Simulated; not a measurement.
## Single-point calculation, with input and output: Pb2Si5C9

- system: Pb2Si5C9 (P1, 16 atoms in the cell)
- method: DFT, PBE, plane waves, PAW, no spin polarisation

The structure was built on a prototype by a generator; it need not be a known phase. Figures and captions count atoms from 1; the log counts them from 0 in places.

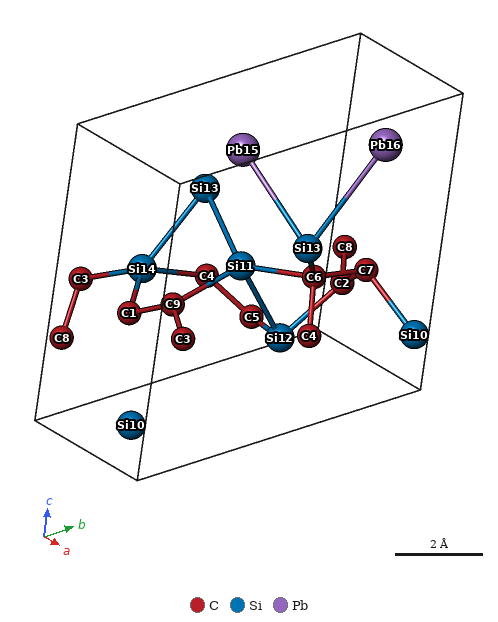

Figure 1. The input geometry (ball-and-stick view of the cell of the calculation, set on other vectors, seen slightly off an axis; atoms are numbered from 1 in the order of the input). An atom can appear more than once, as a periodic image.

Input
```yaml
crystal:
  lattice:
    - [-5.412059, 6.241244, -1.33598]
    - [-3.940275, 0.135804, 3.73415]
    - [0.470259, 5.375524, 4.340213]
  atoms:
    - { symbol: C, position: [0.5513371743, 0.0561236126, 0.9279113634] }
    - { symbol: C, position: [0.7279769737, 0.5762057775, 0.1024127748] }
    - { symbol: C, position: [0.5555924848, 0.5303052156, 0.9000231378] }
    - { symbol: C, position: [0.6752069624, 0.8980654176, 0.450333728] }
    - { symbol: C, position: [0.8380302814, 0.980754718, 0.3034896306] }
    - { symbol: C, position: [0.5511543735, 0.866429182, 0.3650254117] }
    - { symbol: C, position: [0.6389586193, 0.8738707023, 0.1088960041] }
    - { symbol: C, position: [0.6945050867, 0.4371899931, 0.9986916483] }
    - { symbol: C, position: [0.515389936, 0.3464013616, 0.8399631776] }
    - { symbol: Si, position: [0.8278459667, 0.0652597398, 0.0138549188] }
    - { symbol: Si, position: [0.5118767968, 0.4818137039, 0.5382133148] }
    - { symbol: Si, position: [0.8272137406, 0.3197577923, 0.3340496232] }
    - { symbol: Si, position: [0.3586268298, 0.1739210436, 0.50974984] }
    - { symbol: Si, position: [0.5251949738, 0.8982147618, 0.7576669215] }
    - { symbol: Pb, position: [0.0736105019, 0.9209536806, 0.6304093495] }
    - { symbol: Pb, position: [0.1233648818, 0.5662956419, 0.2231758074] }
basis:
  xc_grid: 4
kpoints:
  mp_grid: { grid: [5, 7, 6] }
hamiltonian:
  xc: pbe
scf:
  occupations: { method: gaussian, width: 0.1 }
output:
  forces: true
  eigenvalues: true
  stress: true
accuracy: medium
```

Hardware: 4 threads of Arm Neoverse V2, 24 GiB of memory available, shared host.

Launch command:
```bash
dft run input.yaml --threads 4 --pin off --max-ram 9216MiB --backend cpu --events-out ev --progress --plain --runs-dir out
```

The program's output
```
Engine: dft, aarch64-unknown-linux-gnu
Pseudopotentials: kind: paw
Pseudopotential: C, paw, valence charge 4, recommended cutoff 420 eV (normal), C.paw
Pseudopotential: Si, paw, valence charge 4, recommended cutoff 420 eV (normal), Si.paw
Pseudopotential: Pb, paw, valence charge 14, recommended cutoff 420 eV (normal), Pb.paw
Functional definition: PBE
  parameter kappa = 0.804
  parameter beta = 0.06672455060314922
  exchange = pbe_x(kappa = kappa, mu = beta*pi^2/3)
  correlation = pbe_c(beta = beta)
Crystal: 16 atoms, lattice volume = 251.524 Å³
Basis set: ecut = 420 eV, 4913 PW (Γ), exchange–correlation on 240×160×192 points (64 copies of the dense FFT grid, shifted against one another)
Bands: 58, of which v1, the nominal top of the filled ones, is band 42 counted from 1 (41 counted from 0)
Symmetry: 1 space group operations
Space group: P1 (ITA 1), of the structure as read, at distance tolerance 6.3e-5 Å
k-points: 106 of 210 (time reversal used)
Non-local potential: C, projectors of the file, l = 0: 2, l = 1: 2, l = 2: 1
Non-local potential: Si, projectors of the file, l = 0: 2, l = 1: 2, l = 2: 2
Non-local potential: Pb, projectors of the file, l = 0: 2, l = 1: 2, l = 2: 2, l = 3: 2
PAW form: soft (Blöchl's): semilocal exchange-correlation on the pseudo side does not see the compensation charge
PAW one-centre angular grid: C, 110 points (default); XC on 64 Gauss nodes
PAW one-centre angular grid: Si, 110 points (default); XC on 64 Gauss nodes
PAW one-centre angular grid: Pb, 590 points (default); XC on 64 Gauss nodes
Initial density: superposition of atomic densities (neutral atoms: chi_scale 0, normalization atom), corrected by the library's trained network
Initial wavefunctions: pseudopotential atomic-orbital guess
Functional: x = pbe(κ = 0.804, μ = 0.2195149727645171), c = pbe(β = 0.06672455060314922)
SCF iter   1: F=—  HF=-29240.641890 eV  |F-HF|=—  |Δ(HF+E_count)|=         —  Δρ=7.51e-3  dr2=1.95e-1  ethr=1.77e-3  ⟨swp⟩=8.2  Hψ=32827  notcnv=0  defer=201
preconditioner: auto → LDOS  [metal: Δε(μ)=0.019 eV  Ē_g=12.581 eV  σ=0.100 eV  W_gap=0.10  n_scr=46 (ndim 8)  ℏωp=21.5 eV  f_vac=0.043  D(μ)=1.10/eV (n_scr^D=2)  β→1.0]
SCF iter   2: F=—  HF=-29240.666530 eV  |F-HF|=—  |Δ(HF+E_count)|=   2.46e-2  Δρ=6.20e-3  dr2=2.73e-1  ethr=2.32e-4  ⟨swp⟩=2.4  Hψ=11043  notcnv=0  defer=907
SCF iter   3: F=—  HF=-29240.612331 eV  |F-HF|=—  |Δ(HF+E_count)|=   5.42e-2  Δρ=1.16e-3  dr2=8.43e-3  ethr=2.32e-4  ⟨swp⟩=2.0  Hψ=8668  notcnv=0  defer=907
SCF iter   4: F=—  HF=-29240.611023 eV  |F-HF|=—  |Δ(HF+E_count)|=   1.31e-3  Δρ=3.25e-4  dr2=2.96e-4  ethr=1.00e-5  ⟨swp⟩=2.0  Hψ=8296  notcnv=0  defer=907
SCF iter   5: F=—  HF=-29240.611019 eV  |F-HF|=—  |Δ(HF+E_count)|=   4.51e-6  Δρ=8.77e-5  dr2=2.84e-5  ethr=3.52e-7  ⟨swp⟩=2.0  Hψ=8947  notcnv=0  defer=907
SCF iter   6: F=—  HF=-29240.610928 eV  |F-HF|=—  |Δ(HF+E_count)|=   9.11e-5  Δρ=2.87e-5  dr2=2.62e-6  ethr=3.38e-8  ⟨swp⟩=2.0  Hψ=8942  notcnv=0  defer=766
SCF iter   7: F=—  HF=-29240.610929 eV  |F-HF|=—  |Δ(HF+E_count)|=   1.10e-6  Δρ=9.31e-6  dr2=2.27e-7  ethr=3.12e-9  ⟨swp⟩=2.0  Hψ=8198  notcnv=0  defer=766
SCF iter   8: F=-29240.610929 eV  HF=-29240.610929 eV  |F-HF|=4.99e-9  |Δ(HF+E_count)|=   2.36e-7  Δρ=3.23e-6  dr2=3.24e-8  ethr=1.19e-10  ⟨swp⟩=13.4  Hψ=35400  notcnv=0
SCF 1 converged in 8 iterations: F = -29240.610929 eV  dr2 = 3.24e-8
  greatest PAW one-centre occupation: 0.980 electrons in one spin orbital (limit 2), on the Pb atom at site 15 (counted from 0), in its partial waves of l = 2
```

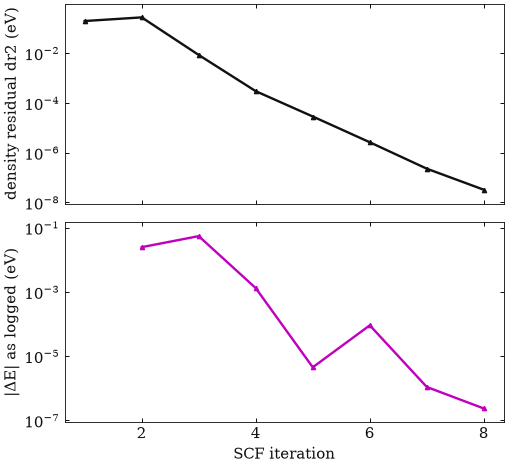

Figure 2. Convergence of the self-consistent field: density residual dr2 and size of the energy change against the SCF iteration. The residual falls almost steadily, with no more than small rises.

```
SCF converged after 8 iterations
Free energy (F): -29240.610929 eV
Harris-Foulkes:  -29240.610929 eV  (|F-HF|=4.99e-9)
Internal energy: -29240.603757 eV  (E = F + TS)
E sigma→0 (E₀):  -29240.607343 eV
Entropy (-TS):   -0.007172 eV (-0.448 meV/atom)
Fermi energy:    7.336966 eV
--- Per-component energies (eV) ---
  E_band       = -178.838363
  E_kinetic    = 1587.335834
  E_local      = -4394.765906  (includes V_loc(G=0)·N_el)
  E_nonlocal   = 1071.450854
  E_hartree    = 1663.904954
  E_xc         = -1148.237225
  E_vxc        = -1032.037123  (∫ρ·V_xc dr)
  E_paw        = -24265.608418  (= ΣΔE_a)
  E_vpaw       = -738.631626  (= ΣTr[D̂ρ^β])
  E_aug_tail   = 0.000193  (compensation charges beyond the density's cutoff)
  E_ewald      = -3754.684043
  E_smearing   = -0.007172  (= −TS)
  E_closure    = -0.000000  (closes the sum)
  Σ components = -29240.610929   (vs F -29240.610929, Δ=0.00e0)
--- Forces (eV/Å), atoms counted from 1 ---
  atom   1  C      0.03180034    -0.01204725    -0.03420613
  atom   2  C     -0.03099580     0.01140812     0.01999160
  atom   3  C      0.02466014    -0.01684056    -0.02559227
  atom   4  C      0.01448048     0.00660059     0.00585266
  atom   5  C     -0.07208096     0.00212758     0.00247345
  atom   6  C      0.00930051    -0.05199759    -0.01402253
  atom   7  C      0.01585210     0.04301083     0.01008133
  atom   8  C      0.01232135    -0.00713456    -0.01421227
  atom   9  C     -0.02799968    -0.00706834    -0.00142941
  atom  10  Si     0.04080370    -0.00263901     0.00613070
  atom  11  Si     0.02689056    -0.00977402     0.01793623
  atom  12  Si     0.03698785     0.01132951    -0.00512821
  atom  13  Si    -0.01519827    -0.04196179     0.00924238
  atom  14  Si    -0.01505424     0.00807147     0.03479359
  atom  15  Pb    -0.04313038     0.02832542    -0.01828553
  atom  16  Pb    -0.00860572     0.03866791     0.00633742
  max |Σ_I F_I| component: 7.83e-5 eV/Å
--- Stress (GPa, compression-positive) ---
        0.138068       0.066182      -0.036296
        0.066184       0.141796      -0.038646
       -0.036295      -0.038645      -0.032099
  P = ⅓ Tr σ = 0.0826 GPa (0.826 kbar)
--- Band table (eV; the first three rows and the last of 106) ---
  k-point 0: bands = ["-10.4181", "-9.9901", "-9.9809", "-9.9460", "-9.9412", "-9.9207", "-9.7516", "-9.7214", "-9.6711", "-9.6491", "-9.6375", "-8.8254", "-7.6922", "-7.1312", "-5.8469", "-4.3781", "-3.9183", "-3.1354", "-2.7999", "-1.2392", "-1.0828", "-0.6947", "-0.5199", "-0.2122", "0.0542", "0.5155", "1.3916", "1.8614", "2.0320", "2.7365", "3.0776", "3.6435", "3.7341", "4.1224", "4.3890", "4.4321", "4.8108", "5.2079", "5.6494", "5.8050", "6.4567", "7.3058", "7.5613", "7.9562", "8.5356", "8.6051", "9.0375", "9.8816", "10.1499", "10.3304", "10.7478", "10.8622", "11.5543", "11.7749", "11.8651", "12.2929", "12.5621", "12.9464"]
  k-point 1: bands = ["-10.3742", "-9.9910", "-9.9811", "-9.9473", "-9.9416", "-9.9198", "-9.7502", "-9.7210", "-9.6707", "-9.6484", "-9.6368", "-8.9693", "-7.6167", "-7.1330", "-5.8186", "-4.3029", "-3.8233", "-3.1097", "-2.7782", "-1.5176", "-1.3471", "-0.8027", "-0.3614", "-0.1821", "0.2059", "0.5591", "1.2554", "1.7506", "2.2429", "2.7299", "3.1648", "3.5142", "3.7751", "4.0623", "4.3904", "4.6566", "4.8966", "5.2198", "5.6695", "5.8582", "6.3073", "7.2493", "7.5473", "8.1332", "8.4419", "8.6299", "9.2233", "9.8468", "10.1516", "10.2309", "10.7443", "11.0650", "11.2180", "11.5585", "11.9365", "12.3425", "12.6332", "12.7650"]
  k-point 2: bands = ["-10.2669", "-9.9925", "-9.9807", "-9.9493", "-9.9424", "-9.9164", "-9.7476", "-9.7208", "-9.6688", "-9.6470", "-9.6359", "-9.2391", "-7.5132", "-7.1334", "-5.7558", "-4.1416", "-3.5923", "-3.0038", "-2.7824", "-2.0293", "-1.5490", "-1.0503", "-0.6420", "0.0322", "0.3875", "0.7904", "1.0770", "1.7797", "2.3897", "2.8420", "3.1826", "3.3377", "3.7468", "4.1664", "4.3055", "4.7320", "5.0452", "5.4559", "5.6813", "6.0740", "6.1283", "7.2348", "7.5626", "8.0539", "8.5230", "8.7202", "9.2725", "9.8005", "10.0157", "10.3166", "10.5991", "10.9628", "11.2308", "11.4599", "11.7106", "12.3910", "12.6536", "12.7765"]
  k-point 105: bands = ["-10.3255", "-9.9902", "-9.9858", "-9.9482", "-9.9399", "-9.9308", "-9.7523", "-9.7215", "-9.6708", "-9.6490", "-9.6392", "-8.8785", "-7.9213", "-6.9404", "-5.9779", "-4.5616", "-3.4998", "-3.0752", "-2.4189", "-1.8264", "-1.1275", "-0.8190", "-0.5512", "0.0420", "0.4193", "0.6999", "1.2103", "1.7738", "2.0899", "2.4523", "2.9382", "3.2010", "3.5184", "4.0438", "4.2793", "4.7144", "5.2050", "5.4659", "5.6195", "5.7395", "6.4794", "6.6497", "7.6783", "8.3887", "8.8223", "8.8391", "9.2286", "9.5630", "10.0904", "10.3638", "10.7808", "11.0962", "11.5432", "11.7163", "11.8337", "12.4266", "12.7626", "13.1217"]
```

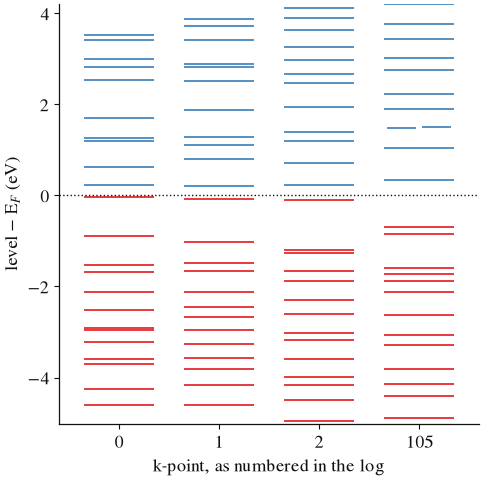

Figure 3. Kohn–Sham levels near the Fermi level (dotted) at the few k-points that the log prints; levels within 0.02 eV of each other stand side by side. The system is metallic on the full mesh.

Results in brief

```json
{"quantity": "outcome", "value": "converged"}
{"quantity": "space group (tolerance 0.01 Å)", "value": "P1 (1)"}
{"quantity": "electrons treated", "value": "84"}
{"quantity": "free energy", "value": "−29240.6109 eV"}
{"quantity": "Fermi energy", "value": "7.337 eV"}
{"quantity": "gap on the k-point mesh", "value": "none (metallic)"}
{"quantity": "pressure", "value": "0.08 GPa"}
{"quantity": "largest force (length of the vector)", "value": "0.072 eV/Å"}
{"quantity": "wall time", "value": "46 s (CPU time 3.1 min)"}
{"quantity": "peak memory", "value": "1.6 GiB"}
```

Remarks

Settings chosen away from the usual ones: basis.xc_grid set to 4; accuracy set to medium; basis.ecutwfc removed. Spin–orbit coupling is left out, which matters for Pb.
